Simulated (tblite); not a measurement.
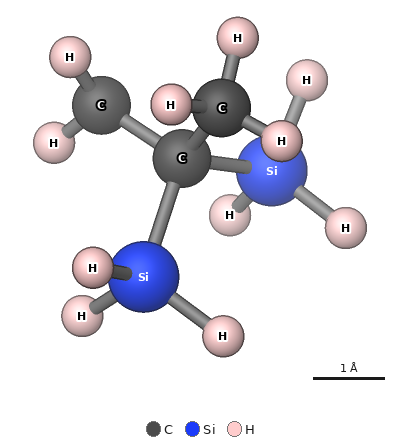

*The input geometry (ball-and-stick view, seen at a tilt).*

Bond lengths as drawn: C–C 1.46 to 1.47 Å, C–H 1.03 to 1.06 Å, C–Si 1.82 to 1.85 Å and H–Si 1.41 to 1.47 Å.

**Geometry relaxation, with input and output: C₃H₁₁Si₂ (part 1 of 2)**

System: C₃H₁₁Si₂, multiplicity 2, SMILES [CH2]C(C)([SiH3])[SiH3].
Method: GFN2-xTB geometry optimisation, gas phase (tblite 0.8.0).

### The input
```
{"job": {"kind": "relax", "xc": "GFN2-xTB", "basis": "xTB"}, "charge": 0, "multiplicity": 2}
C     -0.385131     0.146837     0.737066
Si     0.474691    -1.430643     0.290648
Si    -1.730333     0.457634    -0.442702
C      0.577527     1.245323     0.672094
C     -0.922567     0.060959     2.098335
H     -0.306284    -2.526104     0.704170
H      0.688532    -1.485239    -1.114350
H      1.746095    -1.482253     0.980283
H     -1.226091     0.435764    -1.761010
H     -2.740704    -0.595150    -0.307619
H     -2.328987     1.716645    -0.172422
H      0.896191     1.373385    -0.294556
H      1.405640     1.045182     1.306136
H      0.121233     2.136739     1.015773
H     -1.365631    -0.844531     2.365249
H     -0.340759     0.507114     2.851109
```

The first line tells a small driver script what to run in tblite; the rest is the geometry in Å.

Run on 1 CPU thread, shared host.

Run as:
```bash
OMP_NUM_THREADS=1 python <driver script> task.json out
```

### What the program printed
```
step      E/eV     max force
  0    -418.40525    2.573
  1    -418.69375    1.127
  2    -418.85604    0.845
  3    -418.93100    0.494
  4    -418.96372    0.447
  5    -418.99143    0.406
  6    -419.01358    0.335
  7    -419.03068    0.321
  8    -419.04361    0.251
  9    -419.05184    0.224
 10    -419.05781    0.184
 11    -419.06277    0.157
 12    -419.06580    0.127
 13    -419.06771    0.121
 14    -419.06943    0.110
 15    -419.07136    0.135
 16    -419.07345    0.118
 17    -419.07521    0.094
 18    -419.07652    0.094
 19    -419.07782    0.102
 20    -419.07960    0.115
 21    -419.08181    0.130
 22    -419.08379    0.112
 23    -419.08497    0.060
 24    -419.08565    0.052
 25    -419.08633    0.064
 26    -419.08719    0.080
 27    -419.08803    0.065
 28    -419.08870    0.069
 29    -419.08925    0.061
 30    -419.08991    0.068
 31    -419.09070    0.084
 32    -419.09136    0.061
 33    -419.09175    0.042
 34    -419.09204    0.043
 35    -419.09239    0.054
 36    -419.09288    0.057
 37    -419.09342    0.047
 38    -419.09382    0.037
 39    -419.09405    0.032
 40    -419.09422    0.037
 41    -419.09445    0.042
 42    -419.09478    0.057
 43    -419.09521    0.066
 44    -419.09568    0.055
 45    -419.09609    0.042
 46    -419.09638    0.041
 47    -419.09658    0.029
 48    -419.09672    0.032
 49    -419.09684    0.023
 50    -419.09696    0.030
 51    -419.09711    0.032
 52    -419.09730    0.038
 53    -419.09752    0.044
 54    -419.09770    0.038
 55    -419.09782    0.026
 56    -419.09788    0.020
 57    -419.09794    0.024
 58    -419.09802    0.033
 59    -419.09813    0.035
 60    -419.09827    0.026
 61    -419.09836    0.019
 62    -419.09841    0.017
 63    -419.09844    0.014
 64    -419.09848    0.015
 65    -419.09852    0.014
 66    -419.09856    0.012
 67    -419.09857    0.012
 68    -419.09859    0.011
 69    -419.09861    0.008
 70    -419.09862    0.008
 71    -419.09864    0.007
```

### Trajectory as extended XYZ (Å, eV, eV/Å), 25 frames, from step=0 to step=71
```
16
Properties=species:S:1:pos:R:3:forces:R:3 step=0 energy=-418.40525
C    -0.3851    0.1468    0.7371   -0.2270  -0.4710   1.8340
Si    0.4747   -1.4306    0.2906    0.9150  -0.6160   0.0800
Si   -1.7303    0.4576   -0.4427   -2.1730  -0.5460  -0.4720
C     0.5775    1.2453    0.6721    0.2560   0.5710   1.0760
C    -0.9226    0.0610    2.0983    0.4410  -0.1150  -0.9190
H    -0.3063   -2.5261    0.7042   -0.7340  -1.0220   0.3210
H     0.6885   -1.4852   -1.1143    0.2260  -0.0430  -0.9200
H     1.7461   -1.4823    0.9803    0.3330   0.0220   0.1830
H    -1.2261    0.4358   -1.7610    0.4240   0.0330  -1.2030
H    -2.7407   -0.5952   -0.3076   -0.0220   0.0020  -0.0110
H    -2.3290    1.7166   -0.1724   -0.3800   0.8730   0.2000
H     0.8962    1.3734   -0.2946    1.0340   0.5360  -2.2940
H     1.4056    1.0452    1.3061    0.9790  -0.0570   0.5620
H     0.1212    2.1367    1.0158   -0.3880   1.1650   0.3000
H    -1.3656   -0.8445    2.3652   -0.9710  -0.9690   0.4280
H    -0.3408    0.5071    2.8511    0.2870   0.6370   0.8350
16
Properties=species:S:1:pos:R:3:forces:R:3 step=3 energy=-418.93100
C    -0.3900    0.1380    0.7720    0.0730   0.1580  -0.2340
Si    0.5094   -1.4769    0.2871   -0.1230  -0.2330  -0.0660
Si   -1.8079    0.4464   -0.4693    0.2100   0.2220  -0.0810
C     0.6029    1.2819    0.6801    0.0550   0.0600  -0.1420
C    -0.9059    0.0316    2.1181    0.3200  -0.3560   0.1240
H    -0.3410   -2.5781    0.7180    0.0010  -0.1640  -0.0450
H     0.7022   -1.4884   -1.1606    0.1070  -0.0820  -0.0380
H     1.7762   -1.4831    0.9959    0.2040  -0.0800   0.0740
H    -1.2108    0.4382   -1.8137   -0.1550   0.0320   0.0240
H    -2.7646   -0.6158   -0.3067   -0.3720  -0.2660  -0.0210
H    -2.3513    1.7631   -0.1626   -0.1230   0.0630  -0.0320
H     0.9370    1.3991   -0.3612    0.0560   0.1700   0.4540
H     1.4555    1.0518    1.3305   -0.0570   0.3470  -0.2410
H     0.1105    2.1955    1.0279    0.3370  -0.0060  -0.1580
H    -1.4155   -0.8756    2.3863   -0.2530   0.1150   0.1730
H    -0.3434    0.5341    2.8865   -0.2800   0.0200   0.2090
16
Properties=species:S:1:pos:R:3:forces:R:3 step=6 energy=-419.01358
C    -0.3832    0.1442    0.7643    0.0370  -0.1540   0.0980
Si    0.5121   -1.5091    0.2828    0.0290   0.1700   0.0790
Si   -1.8204    0.4557   -0.4798   -0.0770  -0.1560   0.1850
C     0.6120    1.2962    0.6753   -0.0950  -0.0960   0.0930
C    -0.8611   -0.0152    2.1321    0.2210  -0.1100  -0.1430
H    -0.3501   -2.6128    0.7157    0.1240   0.0070  -0.1080
H     0.7192   -1.5011   -1.1757    0.0640  -0.1280   0.1680
H     1.7994   -1.4943    1.0036   -0.1910  -0.1090  -0.1360
H    -1.2252    0.4432   -1.8281   -0.1810   0.0360   0.0940
H    -2.8023   -0.6373   -0.3118    0.1370   0.2910  -0.0920
H    -2.3723    1.7813   -0.1648   -0.0400  -0.1600  -0.0840
H     0.9596    1.4278   -0.3433    0.0740   0.0850  -0.0860
H     1.4690    1.0918    1.3142    0.0740   0.1050   0.0010
H     0.1430    2.2175    1.0147    0.0580   0.0840  -0.0410
H    -1.4580   -0.8686    2.4102   -0.0390   0.2070  -0.0340
H    -0.3784    0.5422    2.9189   -0.1950  -0.0710   0.0080
16
Properties=species:S:1:pos:R:3:forces:R:3 step=9 energy=-419.05184
C    -0.3729    0.1367    0.7633    0.0680   0.1050   0.0430
Si    0.5117   -1.5085    0.2877   -0.0020   0.0000  -0.0110
Si   -1.8243    0.4489   -0.4643    0.0610   0.0230   0.0410
C     0.6116    1.2969    0.6761    0.1610   0.1440  -0.0580
C    -0.8134   -0.0550    2.1319   -0.0220  -0.0280   0.1180
H    -0.3372   -2.6274    0.6997    0.0570   0.0110  -0.0660
H     0.7363   -1.5241   -1.1620    0.0520  -0.0920   0.0220
H     1.7919   -1.5141    0.9934    0.0060  -0.0670   0.0120
H    -1.2572    0.4501   -1.8199   -0.0890   0.0130   0.0370
H    -2.8113   -0.6191   -0.3243   -0.0320   0.0340   0.0060
H    -2.3882    1.7694   -0.1758   -0.0480  -0.0590   0.0100
H     0.9755    1.4498   -0.3355   -0.0250  -0.0650  -0.1610
H     1.4814    1.1249    1.3047    0.0640  -0.0830   0.1170
H     0.1661    2.2342    1.0021   -0.1610   0.0170   0.0420
H    -1.4865   -0.8400    2.4159   -0.1160  -0.0320  -0.1360
H    -0.4201    0.5390    2.9352    0.0270   0.0780  -0.0150
16
Properties=species:S:1:pos:R:3:forces:R:3 step=12 energy=-419.06580
C    -0.3602    0.1451    0.7703    0.0360   0.0540  -0.0050
Si    0.5124   -1.5059    0.2892    0.0190   0.0090  -0.0050
Si   -1.8196    0.4476   -0.4516    0.0490   0.0310   0.0210
C     0.6268    1.3108    0.6733   -0.0220  -0.0250   0.0230
C    -0.7952   -0.0726    2.1407   -0.0100   0.0620  -0.0300
H    -0.3261   -2.6330    0.6853   -0.0220  -0.0190  -0.0200
H     0.7502   -1.5451   -1.1547    0.0430  -0.0460  -0.0520
H     1.7898   -1.5309    0.9911    0.0730  -0.0380   0.0650
H    -1.2806    0.4546   -1.8134   -0.0070   0.0030  -0.0270
H    -2.8183   -0.6069   -0.3281   -0.0480  -0.0470   0.0550
H    -2.4014    1.7586   -0.1781   -0.0540   0.0370   0.0650
H     0.9794    1.4515   -0.3500   -0.0360  -0.0400   0.0950
H     1.4930    1.1304    1.3126   -0.0380   0.0370  -0.0480
H     0.1585    2.2417    1.0008    0.0200  -0.0680  -0.0290
H    -1.5111   -0.8305    2.4004   -0.0210   0.0310  -0.1210
H    -0.4342    0.5463    2.9406    0.0170   0.0190   0.0120
16
Properties=species:S:1:pos:R:3:forces:R:3 step=15 energy=-419.07136
C    -0.3522    0.1518    0.7724   -0.0420  -0.1250  -0.0280
Si    0.5174   -1.5044    0.2891    0.0770  -0.0430  -0.0020
Si   -1.8151    0.4503   -0.4447   -0.1200  -0.0170  -0.0200
C     0.6301    1.3129    0.6750   -0.0320  -0.0360   0.0100
C    -0.7922   -0.0690    2.1401   -0.0300   0.0420  -0.0450
H    -0.3245   -2.6356    0.6768   -0.0030   0.0330  -0.0180
H     0.7612   -1.5591   -1.1577    0.0310  -0.0120   0.0230
H     1.7970   -1.5422    0.9986   -0.0250  -0.0180   0.0110
H    -1.2900    0.4567   -1.8139   -0.0050   0.0080   0.0130
H    -2.8239   -0.6061   -0.3211    0.0710   0.0470   0.0520
H    -2.4128    1.7581   -0.1693   -0.0040  -0.0160   0.0550
H     0.9766    1.4460   -0.3468    0.0380   0.0160  -0.0290
H     1.4945    1.1358    1.3119    0.0480   0.0330   0.0180
H     0.1556    2.2377    0.9980    0.0060   0.0600   0.0090
H    -1.5221   -0.8222    2.3766    0.0120   0.0670  -0.0430
H    -0.4363    0.5511    2.9431   -0.0210  -0.0390  -0.0090
16
Properties=species:S:1:pos:R:3:forces:R:3 step=18 energy=-419.07652
C    -0.3468    0.1460    0.7686    0.0240   0.0260  -0.0530
Si    0.5317   -1.5097    0.2881   -0.0090  -0.0250  -0.0110
Si   -1.8225    0.4529   -0.4396    0.0250   0.0180  -0.0060
C     0.6307    1.3118    0.6766    0.0450   0.0360  -0.0550
C    -0.7922   -0.0619    2.1335   -0.0650  -0.0150  -0.0370
H    -0.3231   -2.6351    0.6647   -0.0010   0.0240  -0.0010
H     0.7792   -1.5767   -1.1578    0.0400   0.0160   0.0300
H     1.8031   -1.5580    1.0094   -0.0130  -0.0040   0.0140
H    -1.3027    0.4606   -1.8119   -0.0200   0.0150   0.0320
H    -2.8238   -0.6017   -0.3055    0.0020  -0.0320   0.0500
H    -2.4267    1.7555   -0.1514    0.0200  -0.0210   0.0470
H     0.9792    1.4433   -0.3448    0.0430   0.0330  -0.0490
H     1.5009    1.1479    1.3120   -0.0170  -0.0120   0.0150
H     0.1553    2.2398    0.9949   -0.0010  -0.0070  -0.0020
H    -1.5359   -0.8041    2.3465   -0.0590  -0.0190   0.0710
H    -0.4432    0.5510    2.9450   -0.0130  -0.0350  -0.0460
16
Properties=species:S:1:pos:R:3:forces:R:3 step=21 energy=-419.08181
C    -0.3383    0.1426    0.7551    0.0280   0.0840   0.0260
Si    0.5452   -1.5177    0.2859   -0.0650   0.1070   0.0350
Si   -1.8279    0.4565   -0.4347    0.0820  -0.0450   0.0840
C     0.6383    1.3155    0.6685   -0.0100  -0.0200   0.0040
C    -0.8081   -0.0550    2.1162   -0.0070  -0.0130  -0.0430
H    -0.3237   -2.6293    0.6538   -0.0440  -0.0510   0.0240
H     0.8054   -1.5891   -1.1528    0.0580   0.0210  -0.0480
H     1.8052   -1.5733    1.0232    0.0120   0.0020   0.0270
H    -1.3175    0.4677   -1.8053   -0.0170   0.0220  -0.0610
H    -2.8198   -0.6028   -0.2784   -0.0160  -0.0460   0.0220
H    -2.4350    1.7494   -0.1222    0.0140   0.0230   0.0370
H     0.9915    1.4478   -0.3537    0.0200   0.0330   0.0510
H     1.5038    1.1563    1.3150   -0.0520  -0.0210  -0.0570
H     0.1547    2.2406    0.9911    0.0310  -0.0650  -0.0650
H    -1.5591   -0.7900    2.3308   -0.0360  -0.0270   0.0170
H    -0.4513    0.5425    2.9355    0.0040  -0.0020  -0.0510
16
Properties=species:S:1:pos:R:3:forces:R:3 step=24 energy=-419.08565
C    -0.3312    0.1454    0.7464   -0.0320  -0.0280   0.0180
Si    0.5493   -1.5150    0.2869   -0.0130  -0.0110  -0.0030
Si   -1.8258    0.4553   -0.4251   -0.0330  -0.0160  -0.0240
C     0.6430    1.3159    0.6621   -0.0100  -0.0120   0.0150
C    -0.8228   -0.0501    2.1003    0.0210  -0.0150   0.0360
H    -0.3277   -2.6272    0.6480   -0.0090   0.0030   0.0040
H     0.8307   -1.5948   -1.1513    0.0340   0.0350   0.0180
H     1.8055   -1.5835    1.0359   -0.0420   0.0190   0.0060
H    -1.3310    0.4753   -1.8045   -0.0450   0.0180  -0.0150
H    -2.8158   -0.6076   -0.2552    0.0230  -0.0110  -0.0020
H    -2.4375    1.7451   -0.0961    0.0400  -0.0160   0.0160
H     1.0027    1.4539   -0.3560    0.0160   0.0030   0.0150
H     1.5021    1.1588    1.3128    0.0320  -0.0320  -0.0050
H     0.1558    2.2363    0.9822   -0.0080   0.0350  -0.0320
H    -1.5779   -0.7817    2.3196    0.0140  -0.0010  -0.0490
H    -0.4560    0.5356    2.9223    0.0120   0.0300   0.0020
16
Properties=species:S:1:pos:R:3:forces:R:3 step=27 energy=-419.08803
C    -0.3316    0.1448    0.7453    0.0140   0.0080  -0.0460
Si    0.5472   -1.5140    0.2875    0.0120  -0.0620  -0.0190
Si   -1.8282    0.4512   -0.4225   -0.0070   0.0330  -0.0450
C     0.6440    1.3144    0.6614    0.0250   0.0250  -0.0220
C    -0.8234   -0.0528    2.0980    0.0280   0.0010   0.0010
H    -0.3321   -2.6278    0.6454    0.0090   0.0300  -0.0190
H     0.8521   -1.5913   -1.1478    0.0030   0.0320   0.0430
H     1.7981   -1.5858    1.0442   -0.0320   0.0180   0.0200
H    -1.3487    0.4835   -1.8083   -0.0450   0.0040   0.0140
H    -2.8115   -0.6139   -0.2441   -0.0050  -0.0320  -0.0090
H    -2.4319    1.7405   -0.0794    0.0170  -0.0080   0.0110
H     1.0121    1.4583   -0.3529   -0.0130  -0.0550  -0.0290
H     1.5056    1.1550    1.3090   -0.0160  -0.0060   0.0320
H     0.1571    2.2393    0.9700    0.0050   0.0030   0.0320
H    -1.5875   -0.7777    2.3060    0.0140  -0.0010   0.0030
H    -0.4581    0.5379    2.9164   -0.0090   0.0100   0.0330
16
Properties=species:S:1:pos:R:3:forces:R:3 step=30 energy=-419.08991
C    -0.3289    0.1448    0.7380    0.0160   0.0140   0.0080
Si    0.5485   -1.5183    0.2868   -0.0030   0.0610   0.0310
Si   -1.8319    0.4506   -0.4228    0.0050  -0.0210   0.0450
C     0.6482    1.3152    0.6574   -0.0070  -0.0220  -0.0070
C    -0.8229   -0.0525    2.0919    0.0260   0.0040  -0.0310
H    -0.3361   -2.6245    0.6393   -0.0300  -0.0270  -0.0180
H     0.8746   -1.5855   -1.1400    0.0040   0.0120  -0.0310
H     1.7882   -1.5872    1.0569    0.0160   0.0050   0.0480
H    -1.3714    0.4919   -1.8108   -0.0210  -0.0010  -0.0430
H    -2.8065   -0.6228   -0.2323    0.0050  -0.0020  -0.0260
H    -2.4263    1.7357   -0.0592   -0.0200   0.0300   0.0070
H     1.0198    1.4544   -0.3561   -0.0050  -0.0370  -0.0210
H     1.5059    1.1517    1.3105   -0.0330   0.0180   0.0090
H     0.1589    2.2410    0.9636    0.0320  -0.0300   0.0180
H    -1.5951   -0.7720    2.2920    0.0370   0.0140   0.0220
H    -0.4617    0.5393    2.9130   -0.0220  -0.0180  -0.0090
16
Properties=species:S:1:pos:R:3:forces:R:3 step=33 energy=-419.09175
C    -0.3258    0.1467    0.7317   -0.0250  -0.0130   0.0240
Si    0.5482   -1.5167    0.2895    0.0160   0.0150   0.0120
Si   -1.8346    0.4487   -0.4205   -0.0100   0.0090   0.0030
C     0.6515    1.3133    0.6524    0.0000  -0.0160   0.0010
C    -0.8164   -0.0533    2.0854   -0.0210  -0.0090   0.0200
H    -0.3431   -2.6236    0.6308   -0.0030   0.0040  -0.0340
H     0.8936   -1.5749   -1.1347   -0.0060  -0.0010  -0.0070
H     1.7786   -1.5849    1.0753    0.0100  -0.0040   0.0410
H    -1.3970    0.4994   -1.8182   -0.0160  -0.0050   0.0070
H    -2.8013   -0.6327   -0.2287    0.0100   0.0200  -0.0220
H    -2.4214    1.7347   -0.0421   -0.0260   0.0000  -0.0040
H     1.0250    1.4432   -0.3614    0.0160   0.0090   0.0000
H     1.5016    1.1495    1.3138    0.0240   0.0030  -0.0090
H     0.1654    2.2392    0.9607    0.0090   0.0030  -0.0260
H    -1.5936   -0.7668    2.2838    0.0120  -0.0200   0.0170
H    -0.4674    0.5399    2.9105    0.0110   0.0050  -0.0240
```

Time and hardware: the GFN2-xTB geometry optimisation behind this (16 atoms in its input) took 3.2 s of wall time on one thread of Intel Xeon 6975P-C. The machine was shared with other jobs.
